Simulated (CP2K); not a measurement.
**GeH2ClF (SMILES [F][GeH2][Cl]): GFN2-xTB**

Aim: the vertical ionisation energy of GeH2ClF at GFN2-xTB, from 2 runs. 

The calculation is run with CP2K 2026.2.

5 further runs of the same task are left out: 3 that didn't finish, 2 set aside as unsound or not needed.

### 1 The system as given

GeH2ClF has 5 atoms, charge 0, and is taken as a singlet. SMILES: `[F][GeH2][Cl]`. Geometry: relaxed at PBE0-D4/def2-TZVP.

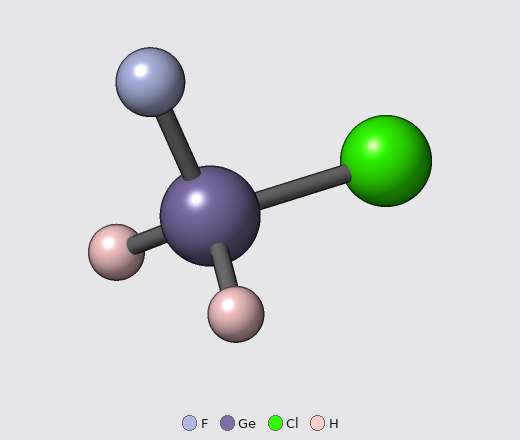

The structure, seen from a chosen angle (fluorine light blue, germanium purple, chlorine green, hydrogen pink).

### 2 The energy at GFN2-xTB

File molecule.xyz:

```xyz
5

F     -0.242000    -0.508000     1.588600
Ge     0.139900    -0.089200    -0.045500
Cl    -1.390300     1.244900    -0.698900
H      0.067600    -1.375500    -0.867400
H      1.474700     0.654200    -0.018300
```

File mol.inp:

```
&FORCE_EVAL
   METHOD QS
   &DFT
      &QS
         METHOD XTB
         EPS_DEFAULT 1.0E-10
         &XTB
            GFN_TYPE TBLITE
            &TBLITE
               METHOD GFN2
            &END TBLITE
            CHECK_ATOMIC_CHARGES F
         &END XTB
      &END QS
      &POISSON
         PERIODIC NONE
         POISSON_SOLVER ANALYTIC
      &END POISSON
      &SCF
         SCF_GUESS ATOMIC
         EPS_SCF 1.0E-07
         MAX_SCF 150
         ADDED_MOS 8
         &DIAGONALIZATION
            ALGORITHM STANDARD
         &END DIAGONALIZATION
         &MIXING
            METHOD DIRECT_P_MIXING
            ALPHA 0.4
         &END MIXING
      &END SCF
      &PRINT
         &MOMENTS
            PERIODIC F
            REFERENCE COM
            MAX_MOMENT 1
         &END MOMENTS
         &MO ON
            ENERGIES T
            OCCUPATION_NUMBERS T
            NDIGITS 6
            &EACH
               QS_SCF 0
            &END EACH
            ADD_LAST NUMERIC
         &END MO
         &HIRSHFELD OFF
         &END HIRSHFELD
      &END PRINT
   &END DFT
   &SUBSYS
      &CELL
         ABC 12.9 12.6 12.5
         PERIODIC NONE
      &END CELL
      &TOPOLOGY
         COORD_FILE_NAME molecule.xyz
         COORD_FILE_FORMAT XYZ
         &CENTER_COORDINATES
         &END CENTER_COORDINATES
      &END TOPOLOGY
   &END SUBSYS
&END FORCE_EVAL

&GLOBAL
   PROJECT_NAME mol
   RUN_TYPE ENERGY
   PRINT_LEVEL MEDIUM
&END GLOBAL
```

Run with:

```
$ OMP_NUM_THREADS=1 cp2k.psmp mol.inp > mol.out
```

Standard output:

```text
CP2K| version string:                                       CP2K version 2026.2
 CP2K| Input file name                                                   mol.inp

 GLOBAL| Basis set file name                                           BASIS_SET
 GLOBAL| Potential file name                                           POTENTIAL
 GLOBAL| Coordinate file name                                       molecule.xyz
 GLOBAL| Method name                                                        CP2K
 GLOBAL| Project name                                                        mol
 GLOBAL| Run type                                                         ENERGY
 GLOBAL| FFT library                                                       FFTW3
 GLOBAL| Diagonalization library                                       ScaLAPACK
 GLOBAL| Global print level                                               MEDIUM
 GLOBAL| Total number of message passing processes                             1
 GLOBAL| Number of threads for this process                                    1
 GLOBAL| CPU model name           Intel(R) Xeon(R) Platinum 8259CL CPU @ 2.50GHz

 CELL| Volume [angstrom^3]:                                          2031.750000
 CELL| Vector a [angstrom]:      12.900     0.000     0.000   |a| =    12.900000
 CELL| Vector b [angstrom]:       0.000    12.600     0.000   |b| =    12.600000
 CELL| Vector c [angstrom]:       0.000     0.000    12.500   |c| =    12.500000
 CELL| Angle (b,c), alpha [degree]:                                    90.000000
 CELL| Angle (a,c), beta  [degree]:                                    90.000000
 CELL| Angle (a,b), gamma [degree]:                                    90.000000
 CELL| Numerically orthorhombic:                                             YES
 CELL| Periodicity                                                          NONE

 GENERATE|  Preliminary Number of Bonds generated:                             0
 GENERATE|  Achieved consistency in connectivity generation.

                  #####   #####        #     #   #     #       #
                 #     # #     #      #    ##### #     #   # #####  ####
                 #     # #           #       #   ###   #       #   #    #
                 #     #  #####     #        #   #  #  #   #   #   ######
                 #   # #       #   #         #   #   # #   #   #   #
                 #    #  #     #  #          #   #  #  # # #   #    #   #
                  #### #  #####  #           #   ###   ##  #   #     ###

                                   GFN2-xTB
                                 Version 0.0

 xTB| Parameter file                                             xTB1_parameters
 xTB| Basis expansion STO-NG                                                   6
 xTB| Basis expansion STO-NG for Hydrogen                                      4
 xTB| Repulsive pair potential accuracy                               0.1000E-09
 xTB| Repulsive enhancement factor                                      0.000000
 xTB| Halogen interaction potential                                            T
 xTB| Halogen interaction potential cutoff radius                         20.000
 xTB| Nonbonded interactions                                                   F
 xTB| vdW potential type:                                              DFTD3(BJ)
 xTB| D3 Dispersion: Parameter                                         dftd3.dat
 xTB| Huckel constants ks kp kd                        1.850     2.250     2.000
 xTB| Huckel constants ksp k2sh                                  2.080     2.850
 xTB| Mataga-Nishimoto exponent                                            2.000
 xTB| Repulsion potential exponent                                         1.500
 xTB| Coordination number scaling kcn(s) kcn(p) kc     0.006    -0.003    -0.005
 xTB| Electronegativity scaling                                           -0.007
 xTB| Halogen potential scaling kxr kx2                          1.300     0.440
 xTB| SCC mixer:                                                       AUTO
 xTB| tblite accuracy:                                                 1.000E+00
 xTB| tblite SCC mixer damping:                                            0.400
 xTB| tblite SCC mixer iterations:                                           250
 xTB| tblite SCC mixer memory:                                               250
 xTB| tblite SCC mixer solver:                                         GVD
 xTB| tblite SCC mixer omega0:                                         1.000E-02
 xTB| tblite SCC mixer min weight:                                     1.000E+00
 xTB| tblite SCC mixer max weight:                                     1.000E+05
 xTB| tblite SCC mixer weight factor:                                  1.000E-02

 ATOMIC KIND INFORMATION

  1. Atomic kind: F                                     Number of atoms:       1

     Orbital Basis Set                                                 F _STO-4G

       Number of orbital shell sets:                                           2
       Number of orbital shells:                                               2
       Number of primitive Cartesian functions:                                8
       Number of Cartesian basis functions:                                    4
       Number of spherical basis functions:                                    4
       Norm type:                                                              3

     AE Potential information for                                       Fluorine
       Gaussian exponent of the core charge distribution:               3.858025
       Electronic configuration (s p d ...):                       2   5   0   0

[... 102 lines left out ...]
 POISSON| Solver                                                        ANALYTIC
 POISSON| Periodicity                                                       NONE

 Extrapolation method: initial_guess

 Number of electrons:                                                         20
 Number of occupied orbitals:                                                 10
 Number of molecular orbitals:                                                24

 Number of orbital functions:                                                 24
 Number of independent orbital functions:                                     24

 SCF WAVEFUNCTION OPTIMIZATION

  Step     Update method      Time    Convergence         Total energy    Change
  ------------------------------------------------------------------------------
     1 TBLite/Diag 0.40E+00    0.0     0.77795573       -10.7245602560 -1.07E+01
     2 TBLite/Diag 0.40E+00    0.0     1.63659451       -10.9766273694 -2.52E-01
     3 TBLite/Diag 0.40E+00    0.0     1.10541916       -12.3127150751 -1.34E+00
     4 TBLite/Diag 0.40E+00    0.0     0.09078356       -12.3139523471 -1.24E-03
     5 TBLite/Diag 0.40E+00    0.0     0.00401462       -12.3146549928 -7.03E-04
     6 TBLite/Diag 0.40E+00    0.0     0.08672399       -12.3020691922  1.26E-02
     7 TBLite/Diag 0.40E+00    0.0     0.06273217       -12.3171964424 -1.51E-02
     8 TBLite/Diag 0.40E+00    0.0     0.00514815       -12.3171519425  4.45E-05
     9 TBLite/Diag 0.40E+00    0.0     0.00245883       -12.3171921880 -4.02E-05
    10 TBLite/Diag 0.40E+00    0.0     0.00074340       -12.3171984564 -6.27E-06
    11 TBLite/Diag 0.40E+00    0.0     0.00080893       -12.3172021714 -3.72E-06
    12 TBLite/Diag 0.40E+00    0.0     0.00014421       -12.3172020891  8.24E-08
    13 TBLite/Diag 0.40E+00    0.0     0.00010104       -12.3172022134 -1.24E-07
    14 TBLite/Diag 0.40E+00    0.0     0.00022090       -12.3172022184 -4.99E-09
    15 TBLite/Diag 0.40E+00    0.0     0.00010399       -12.3172022567 -3.84E-08
    16 TBLite/Diag 0.40E+00    0.0     0.00000231       -12.3172022568 -1.79E-11
    17 TBLite/Diag 0.40E+00    0.0     0.00000027       -12.3172022568 -7.28E-14
    18 TBLite/Diag 0.40E+00    0.0     0.00000003       -12.3172022568 -8.88E-15

  *** SCF run converged in    18 steps ***

  Core Hamiltonian energy:                                    -12.33736904901926
  Repulsive potential energy:                                   0.01593736288455
  Electrostatic energy:                                         0.00646263257738
  Self-consistent dispersion energy:                           -0.00223355500044
  Non-self consistent dispersion energy:                        0.00000035180273
  Correction for halogen bonding:                               0.00000000000000
  Electronic entropic energy:                                  -0.00000000000000
  Fermi energy:                                                -0.20106033800161

  Total energy:                                               -12.31720225675503
  Total energy (extrapolated to T->0):                        -12.31720225675503

 MULLIKEN POPULATION ANALYSIS

  # Atom   Element   Kind        Atomic population                    Net charge
       1     F          1                 7.247634                     -0.247634
       2     Ge         2                 3.708260                      0.291740
       3     Cl         3                 7.125020                     -0.125020
       4     H          4                 0.959554                      0.040446
       5     H          4                 0.959532                      0.040468
 # Total charge                          20.000000                     -0.000000

 TB_DIPOLE| Dipole type                                             non-periodic
 TB_DIPOLE| Ref. Point [Bohr]      11.49173525      12.42793434      11.14698918
 TB_DIPOLE| Moment [a.u.]           0.63678021      -0.16066808      -0.67106624
 TB_DIPOLE| Moment [Debye]          1.61853370      -0.40837748      -1.70568009
 TB_DIPOLE| Derivative [a.u.]       0.00000000       0.00000000       0.00000000

 MO| EIGENVALUES AND OCCUPATION NUMBERS
 MO|
 MO|  Index      Eigenvalue [a.u.]        Eigenvalue [eV]             Occupation
 MO|      1              -1.062140             -28.902291               2.000000
 MO|      2              -0.809544             -22.028810               2.000000
 MO|      3              -0.650972             -17.713842               2.000000
[... 20 lines of this table left out ...]
 MO|     24               0.980902              26.691691               0.000000
 MO| Sum:                                                              20.000000
 MO| E(Fermi):           -0.201060 a.u.         -5.471130 eV
 MO| Band gap:            0.277289 a.u.          7.545419 eV

 ENERGY| Total FORCE_EVAL ( QS ) energy [hartree]            -12.317202256755031

 MEMORY| Estimated peak process memory [MiB]                                 188

 -------------------------------------------------------------------------------
 ----                             MULTIGRID INFO                            ----
 -------------------------------------------------------------------------------
 total grid count     :          1122              cutoff [a.u.]            1.00

 -------------------------------------------------------------------------------
 -                                                                             -
 -                                T I M I N G                                  -
 -                                                                             -
 -------------------------------------------------------------------------------
 SUBROUTINE                       CALLS  ASD         SELF TIME        TOTAL TIME
                                MAXIMUM       AVERAGE  MAXIMUM  AVERAGE  MAXIMUM
 CP2K                                 1  1.0    0.008    0.008    0.109    0.109
 qs_energies                          1  2.0    0.000    0.000    0.086    0.086
 scf_env_do_scf                       1  3.0    0.000    0.000    0.079    0.079
 scf_env_do_scf_inner_loop           18  4.0    0.006    0.006    0.079    0.079
 qs_scf_new_mos                      18  5.0    0.000    0.000    0.061    0.061
 calculate_dm_sparse                 19  6.0    0.000    0.000    0.032    0.032
 cp_dbcsr_plus_fm_fm_t               19  7.0    0.000    0.000    0.032    0.032
 dbcsr_multiply_generic              19  8.0    0.001    0.001    0.023    0.023
 copy_dbcsr_to_fm                    37  6.4    0.001    0.001    0.016    0.016
 dbcsr_complete_redistribute         75  8.2    0.005    0.005    0.014    0.014
 make_m2s                            38  9.0    0.001    0.001    0.013    0.013
 eigensolver                         19  6.0    0.001    0.001    0.011    0.011
 qs_diis_b_step                      17  6.0    0.000    0.000    0.011    0.011
 qs_init_subsys                       1  2.0    0.002    0.002    0.009    0.009
 cp_fm_syevd                         19  7.0    0.000    0.000    0.008    0.008
 -------------------------------------------------------------------------------

 -------------------------------------------------------------------------------
```

Wall time 1.4 s (1 thread of Intel Xeon Platinum 8259CL at 2.50GHz (Skylake/Cascade Lake), shared host); peak memory 0.19 GiB.

(Continued in part 2 of 2.)
